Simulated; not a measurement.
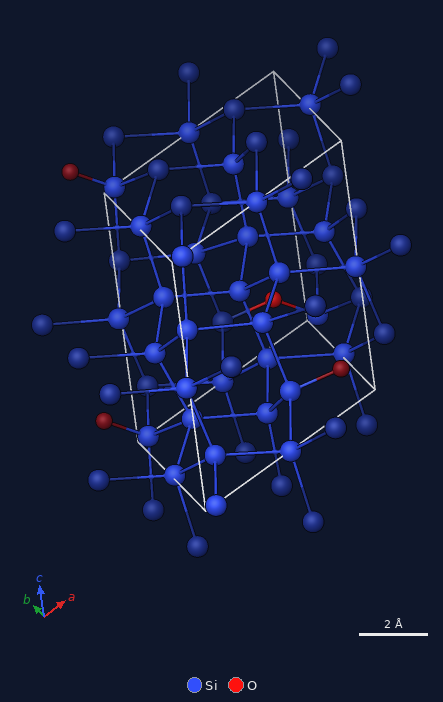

Fig. 1: The starting structure (ball-and-stick view of the cell of the calculation, seen slightly off an axis; neighbours outside the cell are drawn fainter). An atom can appear more than once, as a periodic image. Near neighbours in the periodic cell (some may lie outside the picture): Si has 1 O at 1.66 Å and 3 Si at 2.31 to 2.33 Å; Si has 4 Si at 2.31 to 2.38 Å; O has 2 Si at 1.66 Å.

# Run report: Si16O, molecular dynamics (part 1 of 4)

Si16O (defect cell, 17 atoms in the cell), computed with DFT PBEsol, scalar-relativistic, plane waves, PAW, PAW set soft_1, spin-polarised.

It belongs to a series of runs on one base structure; here: dynamics from the start.

## Output
```
Warning: md: disabling space-group detection — thermal motion breaks the input geometry's symmetry, so no spatial operation reduces the k-mesh or symmetrises the density; time reversal is kept, so that k and −k are solved as one point where they differ and the mesh holds both, and exact exchange and, on two spinor components, a DFT+U term hold to it where the run has them: on two components no moment then forms, and a state that bears one, which a typed moment (crystal.atoms[].spin; refused beside efield: under a hybrid functional) reaches, can lie lower, under hf by electronvolts; crystal.symmetry.detect: false (a key that needs symmetry detection or time reversal refuses this as the deck is read) with time_reversal: false beside it drops time reversal too
Warning: [file] the record states the generating functional pbe (its physics header spells it `PBE`), which answers neither for hamiltonian.xc's functional nor for the pbesol family's — results may be inconsistent (PPs are generated against a specific XC)
Warning: [file] the record states the generating functional pbe (its physics header spells it `PBE`), which answers neither for hamiltonian.xc's functional nor for the pbesol family's — results may be inconsistent (PPs are generated against a specific XC)
Engine: dft, aarch64-unknown-linux-gnu
Pseudopotentials: kind: paw
Pseudopotential: Si, paw, valence charge 4, recommended cutoff 420 eV (normal), [file]
Pseudopotential: O, paw, valence charge 6, recommended cutoff 420 eV (normal), [file]
Functional definition: PBEsol
  exchange = pbesol_x
  correlation = pbesol_c
Crystal: 17 atoms, lattice volume = 320.206 Å³
Basis set: ecut = 420 eV, 6231 PW (Γ), exchange–correlation on 108×108×108 points (8 copies of the dense FFT grid, shifted against one another)
Bands: 52, of which v1, the nominal top of the filled ones, is band 35 counted from 1 (34 counted from 0)
Symmetry: 1 space group operations
k-points: 8
Non-local potential: Si, projectors of the file, l = 0: 2, l = 1: 2, l = 2: 1
Non-local potential: O, projectors of the file, l = 0: 2, l = 1: 2, l = 2: 1
PAW form: soft (Blöchl's): semilocal exchange-correlation on the pseudo side does not see the compensation charge
PAW frozen core: Si, regenerated for the run's functional, and the local potential with it (the file was generated under x = pbe(κ = 0.804, μ = 0.2195149727645171), c = pbe(β = 0.06672455060314922))
PAW frozen core: O, regenerated for the run's functional, and the local potential with it (the file was generated under x = pbe(κ = 0.804, μ = 0.2195149727645171), c = pbe(β = 0.06672455060314922))
PAW one-centre angular grid: Si, 110 points (default); XC on 64 Gauss nodes
PAW one-centre angular grid: O, 110 points (default); XC on 64 Gauss nodes
Initial density: superposition of atomic densities (chi_scale 0.1, normalization cell, long waves kept (reshape's long-wave potential 0.49 eV rms))
Initial wavefunctions: pseudopotential atomic-orbital guess
Functional: x = pbesol(κ = 0.804, μ = 0.12345679012345678), c = pbesol(β = 0.046)
SCF iter   1: F=—  HF=-10508.855689 eV  |F-HF|=—  |Δ(HF+E_count)|=         —  Δρ=3.76e-2 (↑3.76e-2 ↓3.76e-2)  dr2=3.00e1  dr2_m=0.00e0  M=0.000 μB ∫|m|=0.000 μB  β_m=0.30  ethr=3.10e-3  ⟨swp⟩=10.4  Hψ=2577  notcnv=0  defer=8
preconditioner: auto → Kerker (q_TF=auto, 2.118 Å⁻¹)  [metal: Δε(μ)=0.039 eV  Ē_g=8.251 eV  σ=0.050 eV  W_gap=0.19  n_scr=58 (ndim 8)  ℏωp=17.4 eV  f_vac=0.000  D(μ)=5.53/eV (n_scr^D=26)]
spin=Collinear: Kerker preconditioning applied to the charge; magnetization (m = ρ↑ − ρ↓) channel mixes plain (no charge-response kernel on spin).
SCF iter   2: F=—  HF=-10505.645968 eV  |F-HF|=—  |Δ(HF+E_count)|=    3.21e0  Δρ=2.00e-2 (↑2.00e-2 ↓2.00e-2)  dr2=7.60e0  dr2_m=0.00e0  M=0.000 μB ∫|m|=0.000 μB  β_m=0.38  ethr=3.10e-3  ⟨swp⟩=3.6  Hψ=927  notcnv=0  defer=55
preconditioner: auto → Resta (q_TF=auto, 2.118 Å⁻¹)  ε∞=5.5  [insulator: Δε(μ)=0.269 eV  Ē_g=8.031 eV  σ=0.050 eV  W_gap=0.87  n_scr=58 (ndim 8)  ℏωp=17.1 eV  f_vac=0.000  D(μ)=0.60/eV (n_scr^D=0)  ε∞_Penn≈5.5]
spin=Collinear: Resta preconditioning applied to the charge; magnetization (m = ρ↑ − ρ↓) channel mixes plain (no charge-response kernel on spin).
SCF iter   3: F=—  HF=-10504.251500 eV  |F-HF|=—  |Δ(HF+E_count)|=    1.39e0  Δρ=1.17e-2 (↑1.17e-2 ↓1.17e-2)  dr2=3.09e0  dr2_m=0.00e0  M=0.000 μB ∫|m|=0.000 μB  β_m=0.51  ethr=3.10e-3  ⟨swp⟩=3.2  Hψ=768  notcnv=0  defer=59
SCF iter   4: F=—  HF=-10495.055971 eV  |F-HF|=—  |Δ(HF+E_count)|=    9.20e0  Δρ=1.78e-2 (↑1.41e-2 ↓1.78e-2)  dr2=1.40e0  dr2_m=6.06e-1  M=8.052 μB ∫|m|=8.052 μB  ethr=3.10e-3  ⟨swp⟩=3.8  Hψ=684  notcnv=0  defer=59
Mixer restart at iter 4: flushing history
SCF iter   5: F=—  HF=-10502.354164 eV  |F-HF|=—  |Δ(HF+E_count)|=         —  Δρ=1.42e-2 (↑1.42e-2 ↓1.42e-2)  dr2=2.02e-1  dr2_m=5.67e-1  M=0.273 μB ∫|m|=0.380 μB  β_m=0.51  ethr=2.00e-3  ⟨swp⟩=5.1  Hψ=1648  notcnv=0  defer=61
SCF iter   6: F=—  HF=-10503.099910 eV  |F-HF|=—  |Δ(HF+E_count)|=   7.46e-1  Δρ=7.87e-3 (↑7.03e-3 ↓7.87e-3)  dr2=5.05e-2  dr2_m=1.53e-1  M=0.079 μB ∫|m|=0.188 μB  β_m=0.74  ethr=2.88e-4  ⟨swp⟩=3.0  Hψ=1631  notcnv=0  defer=101
Mixer restart at iter 6: flushing history
SCF iter   7: F=—  HF=-10503.401107 eV  |F-HF|=—  |Δ(HF+E_count)|=         —  Δρ=2.78e-3 (↑2.78e-3 ↓2.78e-3)  dr2=8.87e-2  dr2_m=0.00e0  M=0.000 μB ∫|m|=0.000 μB  β_m=0.74  ethr=7.21e-5  ⟨swp⟩=4.9  Hψ=1081  notcnv=0  defer=58
SCF iter   8: F=—  HF=-10503.396209 eV  |F-HF|=—  |Δ(HF+E_count)|=   4.90e-3  Δρ=2.54e-3 (↑2.54e-3 ↓2.54e-3)  dr2=6.12e-2  dr2_m=0.00e0  M=0.000 μB ∫|m|=0.000 μB  β_m=0.57  ethr=7.21e-5  ⟨swp⟩=3.0  Hψ=923  notcnv=0  defer=66
SCF iter   9: F=—  HF=-10503.382049 eV  |F-HF|=—  |Δ(HF+E_count)|=   1.42e-2  Δρ=1.98e-4 (↑1.98e-4 ↓1.98e-4)  dr2=8.93e-4  dr2_m=0.00e0  M=0.000 μB ∫|m|=0.000 μB  β_m=0.79  ethr=7.21e-5  ⟨swp⟩=2.0  Hψ=694  notcnv=0  defer=66
SCF iter  10: F=—  HF=-10503.382255 eV  |F-HF|=—  |Δ(HF+E_count)|=   2.06e-4  Δρ=3.52e-5 (↑3.52e-5 ↓3.52e-5)  dr2=3.62e-5  dr2_m=0.00e0  M=0.000 μB ∫|m|=0.000 μB  β_m=0.77  ethr=1.28e-6  ⟨swp⟩=2.1  Hψ=632  notcnv=0  defer=66
SCF iter  11: F=—  HF=-10503.382234 eV  |F-HF|=—  |Δ(HF+E_count)|=   2.15e-5  Δρ=1.14e-5 (↑1.14e-5 ↓1.14e-5)  dr2=2.51e-6  dr2_m=0.00e0  M=0.000 μB ∫|m|=0.000 μB  β_m=0.88  ethr=5.18e-8  ⟨swp⟩=2.4  Hψ=537  notcnv=0  defer=66
SCF iter  12: F=-10503.382234 eV  HF=-10503.382234 eV  |F-HF|=1.60e-9  |Δ(HF+E_count)|=   2.92e-8  Δρ=1.85e-6 (↑1.85e-6 ↓1.85e-6)  dr2=5.76e-8  dr2_m=0.00e0  M=0.000 μB ∫|m|=0.000 μB  ethr=1.43e-10  ⟨swp⟩=4.0  Hψ=1643  notcnv=0
SCF 1 converged in 12 iterations: F = -10503.382234 eV  dr2 = 5.76e-8
  greatest PAW one-centre occupation: 0.869 electrons in one spin orbital (limit 2), on the O atom at site 16 (counted from 0), in its partial waves of l = 0
md step     0: t =     0.00 fs  T =  1129.4 K  F+E_penalty+E_count = -10503.38223356 eV  E_kin = 2.481792 eV  (12 SCF iters)
Initial density: handed on by an earlier stage of this run
Initial wavefunctions: those handed on with the density
iter 1 solved again at ethr=3.62e-6 eV; its pass at ethr=3.10e-3 eV (dr2=2.53e-3 eV) is discarded
SCF iter   1: F=—  HF=-10503.371480 eV  |F-HF|=—  |Δ(HF+E_count)|=         —  Δρ=5.25e-4 (↑5.25e-4 ↓5.25e-4)  dr2=3.32e-3  dr2_m=0.00e0  M=0.000 μB ∫|m|=0.000 μB  β_m=0.30  ethr=3.62e-6  ⟨swp⟩=6.4  Hψ=2246  notcnv=0  defer=3
preconditioner: auto → Resta (q_TF=auto, 2.118 Å⁻¹)  ε∞=5.5  [insulator: Δε(μ)=0.386 eV  Ē_g=8.023 eV  σ=0.050 eV  W_gap=0.96  n_scr=58 (ndim 8)  ℏωp=17.1 eV  f_vac=0.000  D(μ)=0.24/eV (n_scr^D=0)  ε∞_Penn≈5.5]
spin=Collinear: Resta preconditioning applied to the charge; magnetization (m = ρ↑ − ρ↓) channel mixes plain (no charge-response kernel on spin).
SCF iter   2: F=—  HF=-10503.371011 eV  |F-HF|=—  |Δ(HF+E_count)|=   4.70e-4  Δρ=3.75e-4 (↑3.75e-4 ↓3.75e-4)  dr2=1.58e-3  dr2_m=0.00e0  M=0.000 μB ∫|m|=0.000 μB  β_m=0.65  ethr=3.62e-6  ⟨swp⟩=1.1  Hψ=425  notcnv=0
SCF iter   3: F=—  HF=-10503.370644 eV  |F-HF|=—  |Δ(HF+E_count)|=   3.67e-4  Δρ=3.49e-5 (↑3.49e-5 ↓3.49e-5)  dr2=1.77e-5  dr2_m=0.00e0  M=0.000 μB ∫|m|=0.000 μB  β_m=0.78  ethr=2.26e-6  ⟨swp⟩=3.0  Hψ=662  notcnv=0
SCF iter   4: F=—  HF=-10503.370601 eV  |F-HF|=—  |Δ(HF+E_count)|=   4.26e-5  Δρ=1.80e-5 (↑1.80e-5 ↓1.80e-5)  dr2=3.13e-6  dr2_m=0.00e0  M=0.000 μB ∫|m|=0.000 μB  β_m=0.76  ethr=2.53e-8  ⟨swp⟩=2.0  Hψ=687  notcnv=0
SCF iter   5: F=—  HF=-10503.370601 eV  |F-HF|=—  |Δ(HF+E_count)|=   2.24e-7  Δρ=9.47e-6 (↑9.47e-6 ↓9.47e-6)  dr2=9.70e-7  dr2_m=0.00e0  M=0.000 μB ∫|m|=0.000 μB  β_m=0.64  ethr=4.47e-9  ⟨swp⟩=2.0  Hψ=676  notcnv=0
SCF iter   6: F=-10503.370601 eV  HF=-10503.370601 eV  |F-HF|=3.59e-9  |Δ(HF+E_count)|=   1.85e-7  Δρ=1.59e-6 (↑1.59e-6 ↓1.59e-6)  dr2=3.88e-8  dr2_m=0.00e0  M=0.000 μB ∫|m|=0.000 μB  ethr=1.43e-10  ⟨swp⟩=3.5  Hψ=1579  notcnv=0
SCF 2 converged in 6 iterations: F = -10503.370601 eV  dr2 = 3.88e-8
md step     1: t =     1.00 fs  T =  1103.7 K  F+E_penalty+E_count = -10503.37060100 eV  E_kin = 2.425400 eV  (6 SCF iters)
[... from here on the SCF iterations and repeated set-up lines of each step are left out, up to the last step ...]
md step     2: t =     2.00 fs  T =  1006.0 K  F+E_penalty+E_count = -10503.33985257 eV  E_kin = 2.210638 eV  (6 SCF iters)
md step     3: t =     3.00 fs  T =   999.0 K  F+E_penalty+E_count = -10503.29139016 eV  E_kin = 2.195150 eV  (6 SCF iters)
md step     4: t =     4.00 fs  T =  1040.4 K  F+E_penalty+E_count = -10503.22607786 eV  E_kin = 2.286292 eV  (6 SCF iters)
md step     5: t =     5.00 fs  T =  1007.0 K  F+E_penalty+E_count = -10503.14699598 eV  E_kin = 2.212801 eV  (6 SCF iters)
md step     6: t =     6.00 fs  T =   942.4 K  F+E_penalty+E_count = -10503.05921217 eV  E_kin = 2.070778 eV  (6 SCF iters)
md step     7: t =     7.00 fs  T =   879.0 K  F+E_penalty+E_count = -10502.96749536 eV  E_kin = 1.931598 eV  (6 SCF iters)
md step     8: t =     8.00 fs  T =   926.7 K  F+E_penalty+E_count = -10502.86826733 eV  E_kin = 2.036399 eV  (6 SCF iters)
md step     9: t =     9.00 fs  T =   855.7 K  F+E_penalty+E_count = -10502.76135159 eV  E_kin = 1.880348 eV  (6 SCF iters)
md step    10: t =    10.00 fs  T =   844.4 K  F+E_penalty+E_count = -10502.65362474 eV  E_kin = 1.855568 eV  (6 SCF iters)
md step    11: t =    11.00 fs  T =   820.5 K  F+E_penalty+E_count = -10502.54900392 eV  E_kin = 1.803050 eV  (6 SCF iters)
md step    12: t =    12.00 fs  T =   716.8 K  F+E_penalty+E_count = -10502.45100275 eV  E_kin = 1.575188 eV  (6 SCF iters)
md step    13: t =    13.00 fs  T =   699.2 K  F+E_penalty+E_count = -10502.35736789 eV  E_kin = 1.536480 eV  (6 SCF iters)
md step    14: t =    14.00 fs  T =   668.2 K  F+E_penalty+E_count = -10502.26874333 eV  E_kin = 1.468403 eV  (6 SCF iters)
md step    15: t =    15.00 fs  T =   627.2 K  F+E_penalty+E_count = -10502.18936021 eV  E_kin = 1.378226 eV  (6 SCF iters)
md step    16: t =    16.00 fs  T =   606.0 K  F+E_penalty+E_count = -10502.12140537 eV  E_kin = 1.331726 eV  (6 SCF iters)
md step    17: t =    17.00 fs  T =   588.0 K  F+E_penalty+E_count = -10502.05920358 eV  E_kin = 1.292171 eV  (6 SCF iters)
md step    18: t =    18.00 fs  T =   551.5 K  F+E_penalty+E_count = -10502.00195935 eV  E_kin = 1.211973 eV  (6 SCF iters)
md step    19: t =    19.00 fs  T =   577.6 K  F+E_penalty+E_count = -10501.95168812 eV  E_kin = 1.269335 eV  (6 SCF iters)
md step    20: t =    20.00 fs  T =   586.3 K  F+E_penalty+E_count = -10501.90742599 eV  E_kin = 1.288331 eV  (6 SCF iters)
md step    21: t =    21.00 fs  T =   542.2 K  F+E_penalty+E_count = -10501.87137923 eV  E_kin = 1.191536 eV  (6 SCF iters)
md step    22: t =    22.00 fs  T =   575.8 K  F+E_penalty+E_count = -10501.84328739 eV  E_kin = 1.265241 eV  (6 SCF iters)
md step    23: t =    23.00 fs  T =   661.3 K  F+E_penalty+E_count = -10501.83081491 eV  E_kin = 1.453183 eV  (6 SCF iters)
md step    24: t =    24.00 fs  T =   633.1 K  F+E_penalty+E_count = -10501.83094469 eV  E_kin = 1.391127 eV  (6 SCF iters)
md step    25: t =    25.00 fs  T =   554.9 K  F+E_penalty+E_count = -10501.83993285 eV  E_kin = 1.219388 eV  (6 SCF iters)
md step    26: t =    26.00 fs  T =   540.5 K  F+E_penalty+E_count = -10501.85675062 eV  E_kin = 1.187774 eV  (6 SCF iters)
md step    27: t =    27.00 fs  T =   551.8 K  F+E_penalty+E_count = -10501.87437562 eV  E_kin = 1.212558 eV  (6 SCF iters)
md step    28: t =    28.00 fs  T =   592.7 K  F+E_penalty+E_count = -10501.89292742 eV  E_kin = 1.302411 eV  (6 SCF iters)
md step    29: t =    29.00 fs  T =   617.5 K  F+E_penalty+E_count = -10501.90724904 eV  E_kin = 1.356907 eV  (6 SCF iters)
md step    30: t =    30.00 fs  T =   625.0 K  F+E_penalty+E_count = -10501.91849655 eV  E_kin = 1.373445 eV  (6 SCF iters)
md step    31: t =    31.00 fs  T =   619.3 K  F+E_penalty+E_count = -10501.93696937 eV  E_kin = 1.360794 eV  (5 SCF iters)
md step    32: t =    32.00 fs  T =   641.7 K  F+E_penalty+E_count = -10501.96552159 eV  E_kin = 1.410160 eV  (6 SCF iters)
md step    33: t =    33.00 fs  T =   614.1 K  F+E_penalty+E_count = -10502.00001064 eV  E_kin = 1.349411 eV  (6 SCF iters)
md step    34: t =    34.00 fs  T =   672.0 K  F+E_penalty+E_count = -10502.03618897 eV  E_kin = 1.476636 eV  (6 SCF iters)
md step    35: t =    35.00 fs  T =   694.1 K  F+E_penalty+E_count = -10502.06915980 eV  E_kin = 1.525132 eV  (6 SCF iters)
md step    36: t =    36.00 fs  T =   726.0 K  F+E_penalty+E_count = -10502.09406989 eV  E_kin = 1.595232 eV  (6 SCF iters)
md step    37: t =    37.00 fs  T =   758.6 K  F+E_penalty+E_count = -10502.11122015 eV  E_kin = 1.667046 eV  (6 SCF iters)
md step    38: t =    38.00 fs  T =   754.4 K  F+E_penalty+E_count = -10502.12292681 eV  E_kin = 1.657640 eV  (6 SCF iters)
md step    39: t =    39.00 fs  T =   776.7 K  F+E_penalty+E_count = -10502.12936160 eV  E_kin = 1.706721 eV  (6 SCF iters)
md step    40: t =    40.00 fs  T =   813.1 K  F+E_penalty+E_count = -10502.13082439 eV  E_kin = 1.786783 eV  (6 SCF iters)
md step    41: t =    41.00 fs  T =   805.9 K  F+E_penalty+E_count = -10502.12457520 eV  E_kin = 1.770959 eV  (6 SCF iters)
md step    42: t =    42.00 fs  T =   773.8 K  F+E_penalty+E_count = -10502.11743272 eV  E_kin = 1.700276 eV  (6 SCF iters)
md step    43: t =    43.00 fs  T =   783.3 K  F+E_penalty+E_count = -10502.11666964 eV  E_kin = 1.721192 eV  (6 SCF iters)
md step    44: t =    44.00 fs  T =   812.9 K  F+E_penalty+E_count = -10502.11485717 eV  E_kin = 1.786242 eV  (5 SCF iters)
md step    45: t =    45.00 fs  T =   853.1 K  F+E_penalty+E_count = -10502.10846343 eV  E_kin = 1.874587 eV  (6 SCF iters)
md step    46: t =    46.00 fs  T =   905.7 K  F+E_penalty+E_count = -10502.09690535 eV  E_kin = 1.990153 eV  (6 SCF iters)
md step    47: t =    47.00 fs  T =   932.9 K  F+E_penalty+E_count = -10502.07579940 eV  E_kin = 2.050082 eV  (6 SCF iters)
md step    48: t =    48.00 fs  T =   925.2 K  F+E_penalty+E_count = -10502.04557929 eV  E_kin = 2.033103 eV  (6 SCF iters)
md step    49: t =    49.00 fs  T =   940.9 K  F+E_penalty+E_count = -10502.00582059 eV  E_kin = 2.067490 eV  (7 SCF iters)
md step    50: t =    50.00 fs  T =   874.7 K  F+E_penalty+E_count = -10501.95598352 eV  E_kin = 1.922039 eV  (7 SCF iters)
md step    51: t =    51.00 fs  T =   861.0 K  F+E_penalty+E_count = -10501.89666873 eV  E_kin = 1.892024 eV  (6 SCF iters)
```

A run of the PBEsol dynamics calculation behind this (17 atoms in its input) took 15 min of wall time on one thread of Arm Neoverse V2, with a peak memory of 0.62 GiB. The command was `dft run input.yaml --threads 1 --pin off --max-ram 3072MiB --backend cpu --events-out ev --progress --plain --runs-dir out`. The host was shared, and the program was a development build.
